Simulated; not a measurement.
# GaP/InP superlattices of n and n bilayers along [001]: modes against thickness

Aim: how do the zone-centre modes of GaP/InP superlattices of n and n bilayers along [001] change with n?

Main program and level: unnamed code; DFT LDA, scalar-relativistic, plane waves, PAW; PAW set soft_1.

The structure was built from a prototype and need not be the compound's stable phase.

In doubt: the program warns that the response may not be converged on this k-mesh (step 4), which bears on the force constants and all frequencies.

**1. Set-up**

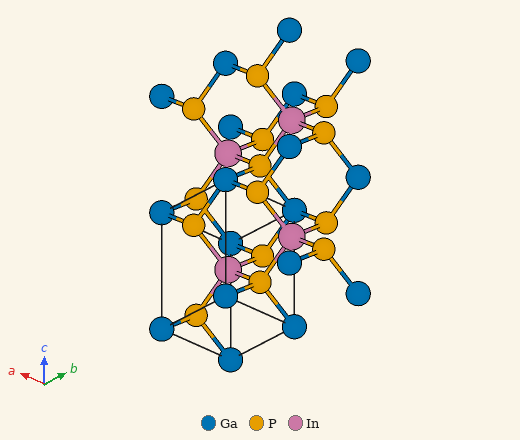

Start, viewed from a free direction; gallium blue, phosphorus orange, indium pink. 1×2×2 cells are drawn. Some periodic images of atoms are drawn too.

Coordinates:

```cif
data_structure
_symmetry_space_group_name_H-M 'P-4m2'
_symmetry_Int_Tables_number 115
_cell_length_a 4.0022
_cell_length_b 4.0022
_cell_length_c 5.6600
_cell_angle_alpha 90.000
_cell_angle_beta 90.000
_cell_angle_gamma 90.000
_cell_volume 90.66
loop_
_atom_site_label
_atom_site_type_symbol
_atom_site_symmetry_multiplicity
_atom_site_Wyckoff_symbol
_atom_site_fract_x
_atom_site_fract_y
_atom_site_fract_z
_atom_site_occupancy
Ga1 Ga 1 a 0.00000 0.00000 0.00000 1
P1 P 2 g 0.50000 0.00000 0.25000 1
In1 In 1 c 0.50000 0.50000 0.50000 1
```

**2. First relaxation: n = 1**

Cell and atoms are relaxed together, until forces and stress fall under their thresholds.

The cell for n = 1 and its atoms are relaxed.

Input file input.yaml:

```yaml
crystal:
  lattice:
    - [4.00222, 0.0, 0.0]
    - [0.0, 4.00222, 0.0]
    - [0.0, 0.0, 5.66]
  atoms:
    - { symbol: Ga, position: [0.0, 0.0, 0.0] }
    - { symbol: P, position: [0.5, 0.0, 0.25] }
    - { symbol: In, position: [0.5, 0.5, 0.5] }
    - { symbol: P, position: [0.0, 0.5, 0.75] }
kpoints:
  mp_grid: { grid: [8, 8, 5] }
hamiltonian:
  xc: lda
  pseudopotentials: { kind: paw, paw: { folder: soft_1 }, xc_functional: pbe }
scf:
  occupations: { method: gaussian, width: 0.02 }
output:
  forces: true
  stress: true
  eigenvalues: true
relax:
  adjacent_minimum: "off"
  f_tol: 0.004
  max_steps: 80
  cell: { stress_tol: 0.04 }
```

Run with:

```sh
dft run input.yaml --threads 8 --pin off --max-ram 20480MiB --backend cpu --events-out ev --progress --plain --runs-dir out
```

Numbers of over 12 decimals in the logs are rounded to 6 here.

What it wrote:

```text
Engine: dft, aarch64-unknown-linux-gnu
Pseudopotentials: kind: paw
Pseudopotential: Ga, paw, valence charge 13, recommended cutoff 420 eV (normal), soft_1/Ga.paw
Pseudopotential: P, paw, valence charge 5, recommended cutoff 420 eV (normal), soft_1/P.paw
Pseudopotential: In, paw, valence charge 13, recommended cutoff 420 eV (normal), soft_1/In.paw
Functional definition: SPW92
[...]
F+E_penalty+E_count = -10617.27784079 eV   max|allowed force component| = 3.216e-3 eV/Å   (the final SCF, on the basis selected at the relaxed cell)
  cell:  # Å, volume = 88.2173 Å³
    - [3.954547, 0.0, 0]
    - [0.0, 3.954547, 0.0]
    - [0, 0.0, 5.641057]
  atoms:
    - { symbol: Ga, position: [0, 0.0, 1.2259529865560473e-18] }
    - { symbol: P, position: [0.500000, 0.0, 0.228808] }
    - { symbol: In, position: [0.500000, 0.500000, 0.500000] }
    - { symbol: P, position: [0, 0.500000, 0.771192] }
[key lines of the parts left out:]
SCF converged after 6 iterations
Free energy (F): -10617.277841 eV
Fermi energy:    7.699213 eV
P = ⅓ Tr σ = 0.0056 GPa (0.056 kbar)
```

The job ended after 7.9 s (8 threads of Arm Neoverse V1, shared host; peak memory 0.34 GiB).

Relaxation path:

```tsv
step	energy less that of the first step (eV)	largest force component (eV/Å)	pressure (GPa)	volume (Å³)
1	0.0000	1.5052	-1.00	90.66
2	-0.1870	0.1111	-1.17	89.55
3	-0.1941	0.0352	-0.16	88.40
4	-0.1943	0.0032	0.01	88.22
5*	-0.1940	0.0032	0.01	88.22
```

Relaxation steps marked * repeat the geometry before them on a plane-wave basis chosen anew for their cell, so energy and pressure can jump there.

The run keeps the 8 symmetry operations that it works with, so distortions that break them were not tested.

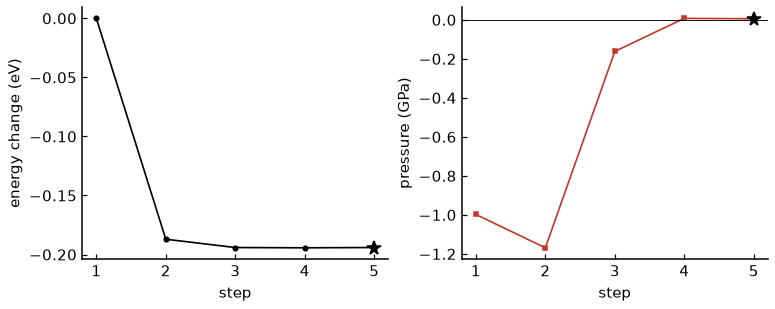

Energy and pressure along the relaxation. Stars mark steps on a basis chosen anew.

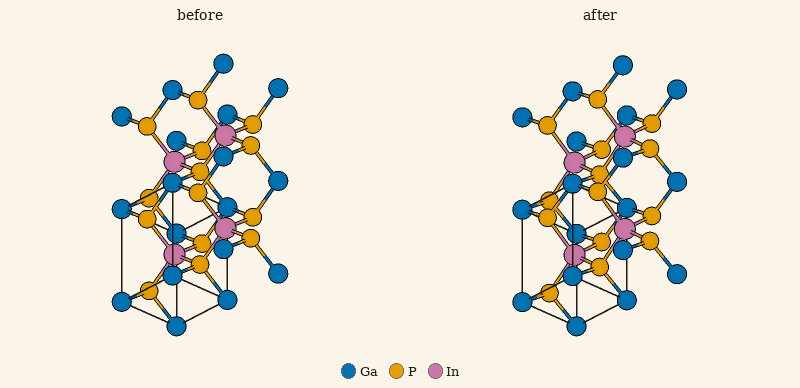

Before and after, at one scale.

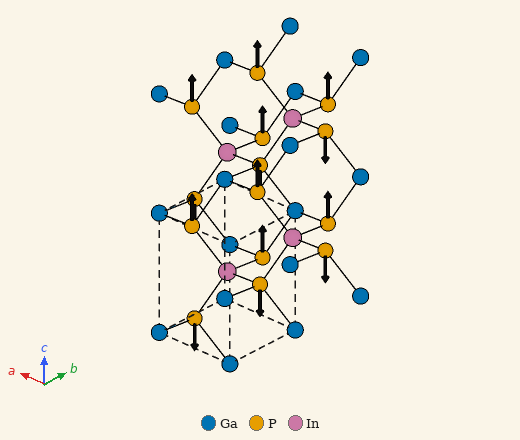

Displacements in the relaxation, exaggerated, measured against the changing cell; the longest in the cell stands for 0.12 Å. 1×2×2 cells are drawn. Some periodic images of atoms are drawn too.

```tsv
conventional cell, symmetrised	before	after	change
a (Å)	4.002	3.955	-1.2 %
b (Å)	4.002	3.955	-1.2 %
c (Å)	5.660	5.641	-0.3 %
volume (Å³/atom)	22.67	22.05	-2.7 %
```

The atoms that moved most (Å, as changes of fractional coordinates times the final cell):

```tsv
atom	dx	dy	dz	length
P2	0.000	0.000	-0.120	0.120
P4	0.000	0.000	0.120	0.120
```

Final coordinates:

```cif
data_structure
_symmetry_space_group_name_H-M 'P 1'
_symmetry_Int_Tables_number 1
_cell_length_a 3.9545
_cell_length_b 3.9545
_cell_length_c 5.6411
_cell_angle_alpha 90.000
_cell_angle_beta 90.000
_cell_angle_gamma 90.000
_cell_volume 88.22
loop_
_atom_site_label
_atom_site_type_symbol
_atom_site_fract_x
_atom_site_fract_y
_atom_site_fract_z
_atom_site_occupancy
Ga1 Ga 0.00000 0.00000 0.00000 1
P2 P 0.50000 0.00000 0.22881 1
In3 In 0.50000 0.50000 0.50000 1
P4 P 0.00000 0.50000 0.77119 1
```

This step gave:

- pressure: 0.005587 GPa
- gap on the k-mesh: 0.9297 eV
- volume per atom: 22.05 Å³

The relaxation ends at 22.05 Å³/atom.

The cell shrank by 2.7 % in volume. First to last step the energy falls by 0.194 eV, across changes of basis; the largest move, 0.12 Å, is that of P2 and 1 other atom alike.

**3. A member of the series: n = 1**

The relaxation for n = 1 is finished with tight tolerances.

input.yaml, the sections that differ from step 2:

```yaml
crystal:
  lattice:
    - [3.9545465045, 0.0, 0.0]
    - [0.0, 3.9545465045, 0.0]
    - [0.0, 0.0, 5.6410566212]
  atoms:
    - { symbol: Ga, position: [0.0, 0.0, 0.0] }
    - { symbol: P, position: [0.5, 0.0, 0.2288082373] }
    - { symbol: In, position: [0.5, 0.5, 0.5] }
    - { symbol: P, position: [0.0, 0.5, 0.7711917627] }
scf:
  occupations: { method: fixed }
relax:
  adjacent_minimum: "off"
  f_tol: 0.001
  max_steps: 60
  cell: { stress_tol: 0.01 }
# kpoints, hamiltonian, output: as in step 2
```

What it wrote:

```text
[...]
Crystal: 4 atoms, lattice volume = 88.217 Å³
Basis set: ecut = 420 eV, 1715 PW (Γ)
Bands: 22, of which v1, the nominal top of the filled ones, is band 18 counted from 1 (17 counted from 0)
Symmetry: 8 space group operations
[...]
k-points: 45 of 320 (time reversal used)
[...]
--- Relaxed structure (2 steps of the walk, 2 accepted, 1 SCFs on fresh bases) ---
[...]
cell:  # Å, volume = 88.2261 Å³
    - [3.954583, 0, 0]
    - [0, 3.954583, 0]
    - [0, 0, 5.641511]
  atoms:
    - { symbol: Ga, position: [0, 0, 0] }
    - { symbol: P, position: [0.500000, 0, 0.228761] }
    - { symbol: In, position: [0.500000, 0.500000, 0.5] }
    - { symbol: P, position: [0, 0.500000, 0.771239] }
[key lines of the parts left out:]
SCF converged after 8 iterations
Free energy (F): -10617.277841 eV
Fermi energy:    7.233182 eV
P = ⅓ Tr σ = -0.0034 GPa (-0.034 kbar)
```

Elapsed: 4.6 s, on 8 threads; peak memory 0.38 GiB; 34 s of CPU time.

Little changed from the start: no atom moved by 0.005 Å and no cell edge by 0.1 %.

Numbers from this step:

- pressure: -0.003441 GPa
- gap on the k-mesh: 0.9288 eV
- volume per atom: 22.06 Å³

The largest force component left is 0.53 meV/Å.

**4. Modes of this member: n = 1**

The zone-centre modes follow for n = 1, with the response to a field.

input.yaml, the sections that differ from step 3:

```yaml
crystal:
  lattice:
    - [3.954583218, 0.0, 0.0]
    - [0.0, 3.954583218, 0.0]
    - [0.0, 0.0, 5.6415112257]
  atoms:
    - { symbol: Ga, position: [0.0, 0.0, 0.0] }
    - { symbol: P, position: [0.5, 0.0, 0.2287610141] }
    - { symbol: In, position: [0.5, 0.5, 0.5] }
    - { symbol: P, position: [0.0, 0.5, 0.7712389859] }
output:
  eigenvalues: true
phonons:
  method: dfpt
  dielectric: true
  rigid_motions: translations
# kpoints, hamiltonian, scf: as in step 3
# relax: removed
```

What it wrote:

```text
[...]
Crystal: 4 atoms, lattice volume = 88.226 Å³
Basis set: ecut = 420 eV, 1715 PW (Γ), exchange–correlation on 54×54×80 points (8 copies of the dense FFT grid, shifted against one another)
Bands: 22, of which v1, the nominal top of the filled ones, is band 18 counted from 1 (17 counted from 0)
Symmetry: 8 space group operations
k-points: 162 of 320 (irreducible under 1 space group operation, time reversal used)
[...]
SCF iter   1: F=—  HF=-10617.725233 eV  |F-HF|=—  |Δ(HF+E_count)|=         —  Δρ=3.84e-2  dr2=1.45e0  ethr=3.10e-3  ⟨swp⟩=5.1  Hψ=16143  notcnv=0  defer=283
[...]
SCF iter  11: F=-10617.277843 eV  HF=-10617.277843 eV  |F-HF|=5.46e-12  |Δ(HF+E_count)|=  3.09e-11  Δρ=9.29e-8  dr2=1.00e-11  ethr=1.00e-12  ⟨swp⟩=7.0  Hψ=17054  notcnv=0
SCF 1 converged in 11 iterations: F = -10617.277843 eV  dr2 = 1.00e-11
[...]
NSCF: frozen V_eff on 4 k-points
DFPT response loops at Γ: preconditioner auto → Resta (q_TF=auto, 2.350 Å⁻¹)  ε∞=8.0 (no band partly filled); β = 1.00, the filter's whole step (`scf.mixing.beta` (0.50) is not read by the response loops at its default; to damp them type it under 1.00, their step now; it binds the ground state too); Broyden in place of MSR1
── the response to a field inside a basis, on 10×10×8 k-points: an SCF that follows is theirs, and a resumed run solves both again ──
Bands: 19, of which v1, the nominal top of the filled ones, is band 18 counted from 1 (17 counted from 0)
k-points: 60
[...]
Eigensolver: Dense (60 Hₖ)
SCF iter   1: F=—  HF=-10617.272635 eV  |F-HF|=—  |Δ(HF+E_count)|=         —  Δρ=1.12e-4  dr2=5.73e-6  ethr=1.00e-1
[...]
SCF iter   4: F=-10617.272634 eV  HF=-10617.272634 eV  |F-HF|=1.07e-8  |Δ(HF+E_count)|=   3.35e-7  Δρ=4.32e-6  dr2=1.66e-8  ethr=4.47e-10
SCF 1 converged in 4 iterations: F = -10617.272634 eV  dr2 = 1.66e-8
[...]
WARN: field response: ε∞ stands inside a basis, on 10×10×8 points; the force constants stand on the 8×8×5 k-mesh, whose period is 8.53 times the interband length at k = (0.0000, 0.0000, 0.0000), direct gap 0.929 eV, under 14: take them and everything formed from them as unconverged, and compare with a denser kpoints.mp_grid
SCF converged after 11 iterations
Free energy (F): -10617.277843 eV
[...]
Internal energy: -10617.277843 eV  (E = F + TS)
E sigma→0 (E₀):  -10617.277843 eV
Fermi energy:    7.233181 eV
[...]
--- Band table (eV; the first three rows and the last of 162) ---
  k-point 0: bands = [... 14 lower, 4.5136, 7.0162, 7.2332, 7.2332, 8.1620, 8.7977, 9.1636, 11.0820]
  k-point 1: bands = [... 14 lower, 4.6675, 5.8950, 6.8257, 6.8257, 8.7631, 8.9729, 9.7776, 10.7201]
  k-point 2: bands = [... 14 lower, 5.0611, 5.0611, 6.1097, 6.1097, 9.0023, 9.3824, 10.3544, 10.7702]
  k-point 161: bands = [... 14 lower, 3.7845, 3.8756, 3.9058, 3.9058, 10.9653, 10.9653, 11.2123, 11.2625]
--- Phonons (Γ-DFPT): 7 representative perturbations + reference, on 162 of 320 k-points (Σ response iterations 23) ---
  k mesh reduced under 1 symmetry operation, with k and −k counted as one. Each operation leaves every solved perturbation unchanged. A smaller set is not considered because the run solves the response to a homogeneous field
  ASR residual: 8.513e-5 → 0.000e0 eV/Å²; symmetrization residual: 2.191e-5 eV/Å²
  ASR residual per site (eV/Å²): 8.51e-5 1.62e-5 2.16e-5 1.62e-5
  Γ frequencies (cm⁻¹): 0.00 0.00 0.00 80.26 80.26 212.98 324.77 324.77 335.79 339.95 339.95 344.77
  ε∞ (high-frequency dielectric tensor):
       11.236222     0.000000     0.000000
        0.000000    11.236222     0.000000
        0.000000     0.000000    11.313531
  ε⁰ (static dielectric tensor: ions relaxed, cell fixed):
       13.704449     0.000000     0.000000
        0.000000    13.704449    -0.000000
        0.000000    -0.000000    13.513714
  ε⁰ − ε∞ (ionic part):
        2.468227     0.000000     0.000000
        0.000000     2.468227    -0.000000
        0.000000    -0.000000     2.200183
  softest optical mode at Γ: 80.26 cm⁻¹; the repairs (sum rule, projections) moved no ω² at Γ by more than (1.62 cm⁻¹)²
  Born effective charges Z* (e; rows j = field, columns β = displacement):
    site 0:
         2.37746    0.00000   -0.00000
         0.00000    2.37746    0.00000
         0.00000    0.00000    1.96618
    site 1:
        -2.49128    0.00000    0.00000
         0.00000   -2.12418    0.00000
        -0.00000    0.00000   -2.24035
    site 2:
         2.23800    0.00000    0.00000
         0.00000    2.23800    0.00000
         0.00000    0.00000    2.51452
    site 3:
        -2.12418    0.00000   -0.00000
         0.00000   -2.49128    0.00000
        -0.00000    0.00000   -2.24035
  Z* charge neutrality: 1.618e-2 e pre-enforcement
  solved inside a basis spanned on kpoints, on 10×10×8 k-points transformed towards the longest dipole: ε∞ is read to err by 6.2e-2, Z* by 3.4e-2 e (field_mesh: kpoints solves on kpoints); Z* is corrected for what the basis lacks
  optical modes at Γ without the LO–TO term, one row a degenerate level:
      ω (cm⁻¹)  modes    IR ((D/Å)²/amu)
         80.26      2             0.0266
        212.98      1             0.1582
        324.77      2            14.9191
        335.79      1             9.8685
        339.95      2             6.7752
        344.77      1             0.0000
  optical modes at Γ + LO–TO along q̂ = [1.0000, 0.0000, 0.0000]:
      ω (cm⁻¹)  modes    IR ((D/Å)²/amu)
         80.26      1             0.0133
         80.40      1             0.0088
        212.98      1             0.1582
        324.77      1             7.4596
        333.70      1             0.5312
        335.79      1             9.8685
        339.95      1             3.3876
        344.77      1             0.0000
        364.74      1            10.3205
  optical modes at Γ + LO–TO along q̂ = [0.0000, 1.0000, 0.0000]:
      ω (cm⁻¹)  modes    IR ((D/Å)²/amu)
         80.26      1             0.0133
         80.40      1             0.0088
        212.98      1             0.1582
        324.77      1             7.4596
        333.70      1             0.5312
        335.79      1             9.8685
        339.95      1             3.3876
        344.77      1             0.0000
        364.74      1            10.3205
  optical modes at Γ + LO–TO along q̂ = [0.0000, 0.0000, 1.0000]:
      ω (cm⁻¹)  modes    IR ((D/Å)²/amu)
         80.26      2             0.0266
        213.59      1             0.0915
        324.77      2            14.9191
        339.95      2             6.7752
        344.77      1             0.0000
        365.95      1             9.9352
```

The job ended after 59 s (8 threads; peak memory 1.5 GiB).

Numbers from this step:

```yaml
sum_rule_residual_before_enforcement: 8.51e-5 eV/Å²
miss_of_the_charge_sum_rule: 0.01618 e
estimated_error_of_the_dielectric_tensor: 0.06155
estimated_error_of_the_born_charges: 0.03440 e
point_group: -42m
mean_high_frequency_dielectric_constant: 11.26
largest_born_charge_third_of_the_trace: 2.330 e
mean_static_dielectric_constant: 13.64
top_of_the_zone_centre_spectrum_with_the_field: 365.9 cm⁻¹
highest_mode_at_the_zone_centre_of_this_cell_no_lo_to_term: 344.8 cm⁻¹
lowest_mode_at_the_zone_centre_of_this_cell_translations_apart: 80.26 cm⁻¹
```

Without the LO-TO term. Patterns of degenerate modes are one choice out of their space. The modes at Γ (shares of kinetic energy by element, %):

```tsv
mode	frequency (cm⁻¹)	symmetry	Ga %	P %	In %
1	0.0	acoustic	28	25	47
2	0.0	acoustic	28	25	47
3	0.0	acoustic	28	25	47
4	80.3	E	45	18	37
5	80.3	E	45	18	37
6	213.0	B2	51	3	46
7	324.8	E	4	80	16
8	324.8	E	4	80	16
9	335.8	B2	20	72	7
10	339.9	E	23	77	1
11	339.9	E	23	77	1
12	344.8	A1	0	100	0
```

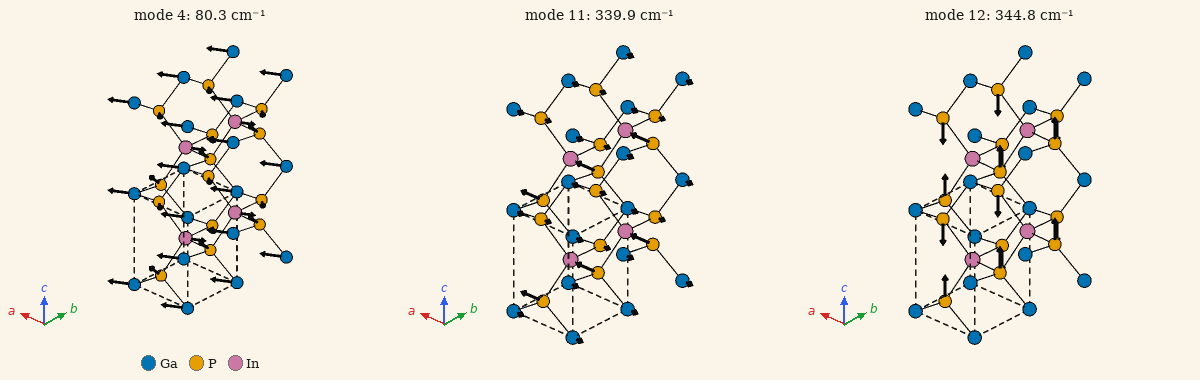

Displacement patterns of modes 4, 11 and 12 at Γ; arrows are exaggerated. 1×2×2 cells are drawn. Some periodic images of atoms are drawn too.

Levels of the cell without the LO-TO term. Infrared lines, with heights relative to the strongest:

```tsv
position (cm⁻¹)	label	relative intensity
80	E	0.2
213	B2	1.1
325	E	100
336	B2	66
340	E	45
345	A1	0.0
```

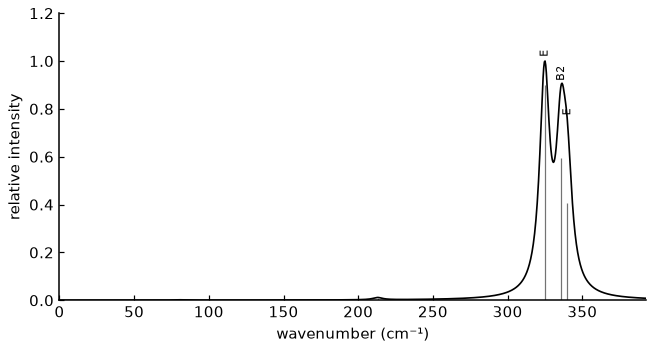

The infrared spectrum, broadened with Lorentzians of width 8 cm⁻¹; bars mark the lines.

Without the field, and with the three translations set apart, the lowest mode of the cell is real, 80.3 cm⁻¹, and the highest lies at 344.8 cm⁻¹.

The log warns of the k mesh: “the force constants stand on the 8×8×5 k-mesh, whose period is 8.53 times the interband length at k = (0.0000, 0.0000, 0.0000), direct gap 0.929 eV, under 14: take them and everything formed from them as unconverged”. So the frequencies of this run count as unconverged too.

**5. First relaxation: n = 3**

The cell for n = 3 and its atoms are relaxed.

System of this step: InGaP2. Symmetry: P-4m2, No. 115, tetragonal system. Conventional cell: a = 4.002 Å, b = 4.002 Å, c = 16.980 Å, α = 90.00°, β = 90.00°, γ = 90.00°. Nearest to Ga lie 4 P at 2.45 Å. Nearest to P lie 4 Ga at 2.45 Å. Ga has 4 P at 2.45 Å nearest. Nearest to P lie 2 In at 2.45 Å and 2 Ga at 2.45 Å. In has 4 P at 2.45 Å nearest. P has 4 In at 2.45 Å nearest. Farther neighbours are not listed.

Input file input.yaml:

```yaml
crystal:
  lattice:
    - [4.00222, 0.0, 0.0]
    - [0.0, 4.00222, 0.0]
    - [0.0, 0.0, 16.98]
  atoms:
    - { symbol: Ga, position: [0.0, 0.0, 0.0] }
    - { symbol: P, position: [0.5, 0.0, 0.083333] }
    - { symbol: Ga, position: [0.5, 0.5, 0.166667] }
    - { symbol: P, position: [0.0, 0.5, 0.25] }
    - { symbol: Ga, position: [0.0, 0.0, 0.333333] }
    - { symbol: P, position: [0.5, 0.0, 0.416667] }
    - { symbol: In, position: [0.5, 0.5, 0.5] }
    - { symbol: P, position: [0.0, 0.5, 0.583333] }
    - { symbol: In, position: [0.0, 0.0, 0.666667] }
    - { symbol: P, position: [0.5, 0.0, 0.75] }
    - { symbol: In, position: [0.5, 0.5, 0.833333] }
    - { symbol: P, position: [0.0, 0.5, 0.916667] }
kpoints:
  mp_grid: { grid: [8, 8, 2] }
hamiltonian:
  xc: lda
  pseudopotentials: { kind: paw, paw: { folder: soft_1 }, xc_functional: pbe }
scf:
  occupations: { method: gaussian, width: 0.02 }
output:
  forces: true
  stress: true
  eigenvalues: true
relax:
  adjacent_minimum: "off"
  f_tol: 0.004
  max_steps: 80
  cell: { stress_tol: 0.04 }
```

What it wrote:

```text
[...]
- { symbol: Ga, position: [0.5, 0.5, 0.166667] }
    - { symbol: P, position: [0, 0.5, 0.243549] }
    - { symbol: Ga, position: [0, 0.0, 0.320521] }
    - { symbol: P, position: [0.5, 0.0, 0.396669] }
    - { symbol: In, position: [0.5, 0.5, 0.487144] }
    - { symbol: P, position: [0, 0.5, 0.576864] }
    - { symbol: In, position: [0, 0.0, 0.666667] }
    - { symbol: P, position: [0.5, 0.0, 0.756470] }
    - { symbol: In, position: [0.5, 0.5, 0.846190] }
    - { symbol: P, position: [0, 0.5, 0.936664] }
[key lines of the parts left out:]
SCF converged after 7 iterations
Free energy (F): -31851.832594 eV
Fermi energy:    7.736954 eV
P = ⅓ Tr σ = -0.0006 GPa (-0.006 kbar)
```

Elapsed: 50 s, on 8 threads; peak memory 1.1 GiB.

The steps of the relaxation:

```tsv
step	energy less that of the first step (eV)	largest force component (eV/Å)	pressure (GPa)	volume (Å³)
1	0.0000	1.5065	-0.95	271.98
2	-0.4587	0.4194	-0.97	269.32
3	-0.5882	0.0947	0.21	264.04
4	-0.5930	0.0112	-0.01	264.89
5	-0.5930	0.0006	0.00	264.83
6*	-0.5923	0.0006	0.00	264.83
```

Relaxation steps marked * repeat the geometry before them on a plane-wave basis chosen anew for their cell, so energy and pressure can jump there.

Forces are held to the 8 operations that the run works with; a distortion that breaks them can't arise in this run.

```tsv
conventional cell, symmetrised	before	after	change
a (Å)	4.002	3.956	-1.2 %
b (Å)	4.002	3.956	-1.2 %
c (Å)	16.980	16.925	-0.3 %
volume (Å³/atom)	22.67	22.07	-2.6 %
```

The atoms that moved most (Å, as changes of fractional coordinates times the final cell):

```tsv
atom	dx	dy	dz	length
P6	0.000	0.000	-0.338	0.338
P12	0.000	0.000	0.338	0.338
In11	0.000	0.000	0.218	0.218
In7	0.000	0.000	-0.218	0.218
Ga1	0.000	0.000	0.217	0.217
Ga5	0.000	0.000	-0.217	0.217
P10	0.000	0.000	0.109	0.109
P8	0.000	0.000	-0.109	0.109
```

Numbers from this step:

```
pressure          : -5.60e-4 GPa
gap on the k-mesh : 0.9856 eV
volume per atom   : 22.07 Å³
```

The relaxation ends at 22.07 Å³/atom.

(Part 1 of 2 ends here.)

[Logs are printed without paths, hosts, clocks, repeated set-up lines and the standing remarks that a program may print on its own settings, such as how far it seeks lower states.]

[Hosts, paths, dates, database ids (printed as entryN), source tags and the programs' standing remarks are cut or masked in the printed files.]
